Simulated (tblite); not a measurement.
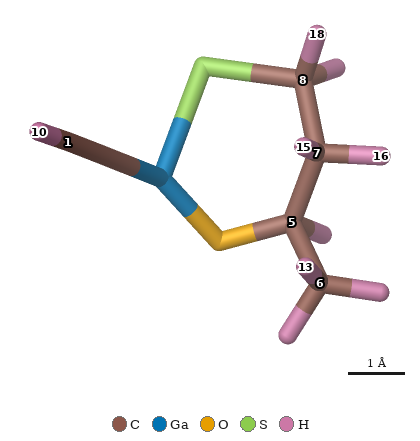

**Figure 1.** The starting structure (stick view, seen at a tilt; atoms are numbered from 1 in the order of the input). Sticks mark near contacts. Bond lengths as drawn: C–C 1.24 to 1.54 Å, C–Ga 2.05 Å, C–H 1.05 to 1.15 Å, C–O 1.36 Å, C–S 1.84 Å, Ga–O 1.70 Å and Ga–S 2.36 Å.

**Geometry relaxation of C6H9GaOS**

C6H9GaOS, computed with GFN2-xTB geometry optimisation, gas phase (tblite 0.8.0).

Input file:
```
{"job": {"xc": "GFN2-xTB", "basis": "xTB", "kind": "relax"}, "charge": 0, "multiplicity": 1}
C      4.224500    -0.276000    -0.089500
C      3.059900    -0.272700    -0.516600
Ga     1.130000    -0.252300    -1.215100
O     -0.240700     0.737000    -1.399200
C     -1.065500     0.600600    -0.324300
C     -0.980900     1.965600     0.373300
C     -0.965200    -0.396700     0.695200
C     -1.015800    -1.849700     0.453900
S      0.140500    -2.373800    -0.878800
H      5.208300    -0.257700     0.264300
H     -2.123900     0.599300    -0.734600
H     -1.915200     2.185700     0.890400
H     -0.085100     1.946200     1.042700
H     -0.782700     2.716300    -0.434500
H     -0.070100    -0.216700     1.362500
H     -1.817800    -0.207200     1.437100
H     -2.033100    -2.244700     0.227500
H     -0.675900    -2.396800     1.364100
```

The first line tells a small driver script what to run in tblite; the rest is the geometry in Å.

Run on 1 CPU thread, shared host.

Command:
```bash
OMP_NUM_THREADS=1 python <driver script> task.json out
```

The program's output:
```
step      E/eV     max force
  0    -703.88644    4.709
  1    -704.20381    8.595
  2    -704.39809    3.804
  3    -704.58264    1.165
  4    -704.64618    0.829
  5    -704.74102    1.571
  6    -704.81554    1.261
  7    -704.86746    0.713
  8    -704.90606    0.485
  9    -704.92844    0.505
 10    -704.94080    0.295
 11    -704.95085    0.288
 12    -704.96141    0.354
 13    -704.97295    0.450
 14    -704.98403    0.320
 15    -704.99439    0.247
 16    -705.00604    0.290
 17    -705.02033    0.477
 18    -705.03690    0.489
 19    -705.05551    0.373
 20    -705.07628    0.387
 21    -705.09573    0.356
 22    -705.11061    0.281
 23    -705.12457    0.292
 24    -705.13866    0.309
 25    -705.14846    0.216
 26    -705.15449    0.176
 27    -705.15887    0.240
 28    -705.16308    0.166
 29    -705.16931    0.148
 30    -705.17268    0.163
 31    -705.17713    0.137
 32    -705.18026    0.140
 33    -705.18393    0.134
 34    -705.18766    0.160
 35    -705.19085    0.122
 36    -705.19320    0.092
 37    -705.19547    0.122
 38    -705.19871    0.157
 39    -705.20321    0.216
 40    -705.20862    0.212
 41    -705.21372    0.232
 42    -705.21960    0.265
 43    -705.22689    0.269
 44    -705.23730    0.264
 45    -705.24653    0.355
 46    -705.25418    0.288
 47    -705.25956    0.639
 48    -705.26758    0.290
 49    -705.28226    0.183
 50    -705.29110    0.252
 51    -705.29689    0.180
 52    -705.30015    0.299
 53    -705.30510    0.326
 54    -705.31013    0.197
 55    -705.32293    0.236
 56    -705.32991    0.322
 57    -705.34120    0.337
 58    -705.35068    0.268
 59    -705.35296    0.473
 60    -705.36112    0.186
 61    -705.36662    0.303
 62    -705.37465    0.200
 63    -705.37969    0.193
 64    -705.38598    0.325
 65    -705.39055    0.198
 66    -705.39349    0.163
 67    -705.39622    0.136
 68    -705.39990    0.190
 69    -705.40346    0.139
 70    -705.40537    0.175
 71    -705.40711    0.129
 72    -705.40877    0.096
 73    -705.41174    0.117
 74    -705.41334    0.138
 75    -705.41553    0.131
 76    -705.41756    0.097
 77    -705.41969    0.105
 78    -705.42164    0.118
 79    -705.42340    0.120
 80    -705.42461    0.087
 81    -705.42556    0.078
 82    -705.42636    0.074
 83    -705.42751    0.083
 84    -705.42828    0.068
 85    -705.42903    0.052
 86    -705.42949    0.043
 87    -705.42981    0.051
 88    -705.43000    0.043
 89    -705.43012    0.023
 90    -705.43012    0.022
 91    -705.43016    0.030
 92    -705.43020    0.078
 93    -705.43027    0.022
 94    -705.43031    0.034
 95    -705.43037    0.034
 96    -705.43041    0.018
 97    -705.43044    0.016
 98    -705.43047    0.023
 99    -705.43051    0.024
100    -705.43055    0.018
101    -705.43059    0.015
102    -705.43063    0.015
103    -705.43067    0.015
104    -705.43070    0.013
105    -705.43073    0.010
106    -705.43075    0.011
107    -705.43077    0.013
108    -705.43079    0.014
109    -705.43082    0.013
110    -705.43084    0.012
111    -705.43087    0.014
112    -705.43089    0.014
113    -705.43091    0.013
114    -705.43093    0.010
115    -705.43094    0.007
116    -705.43095    0.009
117    -705.43096    0.009
118    -705.43097    0.008
119    -705.43099    0.009
120    -705.43100    0.011
121    -705.43102    0.010
122    -705.43103    0.008
123    -705.43104    0.008
124    -705.43105    0.011
125    -705.43107    0.014
126    -705.43109    0.012
127    -705.43111    0.010
128    -705.43113    0.011
129    -705.43115    0.013
130    -705.43118    0.019
131    -705.43121    0.017
132    -705.43123    0.009
133    -705.43125    0.008
134    -705.43125    0.009
135    -705.43126    0.009
136    -705.43127    0.007
137    -705.43127    0.005
138    -705.43127    0.005
139    -705.43128    0.005
140    -705.43128    0.005
141    -705.43128    0.005
142    -705.43129    0.005
143    -705.43129    0.006
144    -705.43130    0.009
145    -705.43130    0.008
146    -705.43131    0.005
147    -705.43131    0.005
148    -705.43132    0.006
149    -705.43132    0.006
150    -705.43133    0.004
151    -705.43133    0.004
```

Trajectory as extended XYZ (Å, eV, eV/Å), 6 of the 12 frames kept, from step=0 to step=151:
```
18
Properties=species:S:1:pos:R:3:forces:R:3 step=0 energy=-703.88644
C     4.2245   -0.2760   -0.0895   -3.5220   0.0890  -1.3180
C     3.0599   -0.2727   -0.5166    2.6570   0.3610   0.7900
Ga    1.1300   -0.2523   -1.2151    1.5400  -1.9630   0.4340
O    -0.2407    0.7370   -1.3992    0.8030  -0.1570  -1.4050
C    -1.0655    0.6006   -0.3243   -3.1230   3.3790  -1.0030
C    -0.9809    1.9656    0.3733    0.5880   0.7150  -0.1050
C    -0.9652   -0.3967    0.6952   -0.2210  -0.9820   4.3400
C    -1.0158   -1.8497    0.4539   -0.1630  -1.8830  -0.1130
S     0.1405   -2.3738   -0.8788    0.2810   0.1090  -0.2710
H     5.2083   -0.2577    0.2643    0.2710  -0.0850   0.1330
H    -2.1239    0.5993   -0.7346    0.6190  -0.3720  -0.0140
H    -1.9152    2.1857    0.8904    0.3860   0.1920   0.1600
H    -0.0851    1.9462    1.0427   -0.7660   0.2580  -0.2680
H    -0.7827    2.7163   -0.4345   -0.3550  -0.4170   0.8530
H    -0.0701   -0.2167    1.3625   -0.0520   0.0530  -0.7350
H    -1.8178   -0.2072    1.4371    0.6460   0.0410  -0.7580
H    -2.0331   -2.2447    0.2275    0.6420   0.3680  -0.2140
H    -0.6759   -2.3968    1.3641   -0.2290   0.2950  -0.5060
18
Properties=species:S:1:pos:R:3:forces:R:3 step=27 energy=-705.15887
C     4.1982   -0.2038   -0.2562   -0.0860  -0.0080  -0.1320
C     3.1916   -0.3118   -0.9176    0.1820   0.0090   0.1560
Ga    1.2888   -0.6994   -1.1378    0.0730  -0.0480   0.0330
O     0.1767    0.6550   -1.0275   -0.0780   0.0030   0.1220
C    -0.9796    0.6707   -0.2068   -0.0420   0.0740  -0.0150
C    -1.0921    2.0769    0.3973    0.0290   0.0280  -0.0690
C    -0.9323   -0.4144    0.8865    0.0160  -0.0290  -0.0760
C    -1.1297   -1.8474    0.3929   -0.0650  -0.0860  -0.0080
S     0.2521   -2.6085   -0.6058   -0.0930   0.0340   0.0910
H     5.1358   -0.0777    0.2153   -0.0040   0.0170  -0.0810
H    -1.8592    0.4889   -0.8431   -0.0030   0.0300   0.0370
H    -1.9968    2.1933    0.9943    0.1190  -0.1220  -0.0230
H    -0.2109    2.3087    0.9997   -0.1440  -0.1520  -0.0170
H    -1.1258    2.7962   -0.4188    0.0030  -0.0100   0.0110
H     0.0431   -0.3447    1.3895   -0.0610   0.0580   0.0430
H    -1.7220   -0.1968    1.6124    0.0340  -0.0560  -0.0120
H    -2.0408   -1.9514   -0.2044    0.1320   0.1190   0.0310
H    -1.2059   -2.5275    1.2485   -0.0120   0.1400  -0.0880
18
Properties=species:S:1:pos:R:3:forces:R:3 step=54 energy=-705.31013
C     4.5414   -0.1033   -0.5846    0.0610   0.0400  -0.0230
C     3.3645   -0.3457   -0.6788   -0.1530  -0.0330  -0.0640
Ga    1.4409   -0.7859   -0.6555    0.0900  -0.0160   0.0370
O     0.2967    0.5487   -0.8243   -0.0580   0.0510   0.0380
C    -0.9627    0.6579   -0.1888   -0.0510   0.0400   0.0130
C    -1.1006    2.0456    0.4403   -0.0010  -0.0150  -0.0150
C    -1.1409   -0.4271    0.8860    0.0200   0.0890   0.0500
C    -1.2816   -1.8391    0.3274   -0.0710   0.1430   0.1160
S     0.3226   -2.6561   -0.0870    0.1160  -0.0670  -0.0420
H     5.5716    0.1338   -0.5316   -0.1180  -0.0450  -0.0060
H    -1.7587    0.5487   -0.9446    0.1200  -0.0510   0.0050
H    -2.0609    2.1213    0.9437    0.0090   0.0350   0.0430
H    -0.2955    2.2109    1.1519    0.0040  -0.0180   0.0500
H    -1.0470    2.8197   -0.3198    0.0560  -0.0500  -0.0630
H    -0.2522   -0.4049    1.5327   -0.0610   0.1110   0.0930
H    -2.0134   -0.1841    1.5027    0.0010  -0.0740  -0.1450
H    -1.9246   -1.8582   -0.5539    0.0510  -0.0140   0.0190
H    -1.7084   -2.4757    1.1025   -0.0150  -0.1260  -0.1050
18
Properties=species:S:1:pos:R:3:forces:R:3 step=96 energy=-705.43041
C     4.5444   -0.0914   -0.9683    0.0170  -0.0020  -0.0020
C     3.4029   -0.3658   -0.6966   -0.0020   0.0090   0.0040
Ga    1.5655   -0.8177   -0.2072   -0.0020   0.0040   0.0040
O     0.4363    0.4897   -0.5031   -0.0070  -0.0040   0.0040
C    -0.9076    0.6693   -0.1139   -0.0040  -0.0010  -0.0130
C    -1.0583    2.0451    0.5325   -0.0020  -0.0080  -0.0060
C    -1.3927   -0.4271    0.8495    0.0060  -0.0050  -0.0010
C    -1.2100   -1.8428    0.3072   -0.0100  -0.0020  -0.0040
S     0.4620   -2.5838    0.6124    0.0000   0.0020  -0.0010
H     5.5391    0.1603   -1.2150   -0.0090  -0.0070  -0.0030
H    -1.5245    0.6327   -1.0254   -0.0020   0.0030  -0.0010
H    -2.0939    2.2234    0.8107    0.0010   0.0020  -0.0020
H    -0.4295    2.1032    1.4192   -0.0070   0.0000   0.0030
H    -0.7372    2.8128   -0.1664    0.0030  -0.0030   0.0030
H    -0.8536   -0.3260    1.7974    0.0010  -0.0020   0.0100
H    -2.4568   -0.2632    1.0374    0.0060   0.0050   0.0070
H    -1.4113   -1.8784   -0.7656    0.0020   0.0010   0.0080
H    -1.8837   -2.5338    0.8136    0.0100   0.0100  -0.0110
18
Properties=species:S:1:pos:R:3:forces:R:3 step=123 energy=-705.43104
C     4.5490   -0.1056   -0.9718   -0.0010  -0.0030   0.0000
C     3.4054   -0.3530   -0.6831    0.0050   0.0030  -0.0040
Ga    1.5664   -0.8014   -0.1968   -0.0010   0.0040  -0.0050
O     0.4295    0.4969   -0.5062    0.0010  -0.0010   0.0060
C    -0.9140    0.6707   -0.1127    0.0020  -0.0030   0.0020
C    -1.0685    2.0464    0.5327   -0.0040  -0.0020  -0.0030
C    -1.3883   -0.4284    0.8529   -0.0010  -0.0010  -0.0020
C    -1.2037   -1.8411    0.3034    0.0000   0.0020   0.0020
S     0.4700   -2.5782    0.6080   -0.0010  -0.0020   0.0040
H     5.5446    0.1283   -1.2306    0.0030  -0.0010   0.0000
H    -1.5343    0.6310   -1.0219    0.0050   0.0000   0.0030
H    -2.1085    2.2332    0.7876   -0.0030  -0.0040   0.0030
H    -0.4594    2.1002    1.4334   -0.0040   0.0000  -0.0040
H    -0.7267    2.8111   -0.1596    0.0030   0.0030   0.0040
H    -0.8415   -0.3292    1.7972   -0.0030   0.0040  -0.0050
H    -2.4508   -0.2675    1.0515    0.0010   0.0010   0.0000
H    -1.4015   -1.8714   -0.7700   -0.0050   0.0010   0.0060
H    -1.8767   -2.5358    0.8045    0.0020   0.0000  -0.0060
18
Properties=species:S:1:pos:R:3:forces:R:3 step=151 energy=-705.43133
C     4.5602   -0.1251   -0.9824   -0.0010   0.0010   0.0000
C     3.4128   -0.3509   -0.6916   -0.0010   0.0000   0.0010
Ga    1.5734   -0.7894   -0.1956   -0.0010   0.0000   0.0000
O     0.4370    0.5127   -0.4878    0.0000   0.0000   0.0010
C    -0.9119    0.6748   -0.1079    0.0000   0.0020   0.0000
C    -1.0862    2.0488    0.5360    0.0000   0.0020   0.0010
C    -1.3874   -0.4275    0.8534    0.0010   0.0020  -0.0010
C    -1.1979   -1.8389    0.3028    0.0020   0.0020   0.0010
S     0.4792   -2.5701    0.6046   -0.0020  -0.0030   0.0000
H     5.5587    0.0941   -1.2437    0.0000  -0.0010   0.0000
H    -1.5224    0.6300   -1.0232    0.0000   0.0000  -0.0010
H    -2.1319    2.2288    0.7716   -0.0020  -0.0020   0.0000
H    -0.4952    2.1053    1.4484    0.0010  -0.0010   0.0000
H    -0.7355    2.8170   -0.1479    0.0000   0.0000  -0.0010
H    -0.8448   -0.3279    1.7998   -0.0010   0.0000   0.0000
H    -2.4510   -0.2691    1.0477    0.0010  -0.0010   0.0000
H    -1.3984   -1.8695   -0.7700    0.0020   0.0010   0.0000
H    -1.8673   -2.5368    0.8042    0.0020  -0.0010   0.0000
```

Key numbers:

```json
{"quantity": "outcome", "value": "converged"}
{"quantity": "total energy", "value": "−705.4313 eV"}
{"quantity": "wall time", "value": "1.4 s"}
{"quantity": "peak memory", "value": "0.19 GiB"}
```

Hardware: one thread of AMD EPYC 7B13. The machine was shared with other jobs.
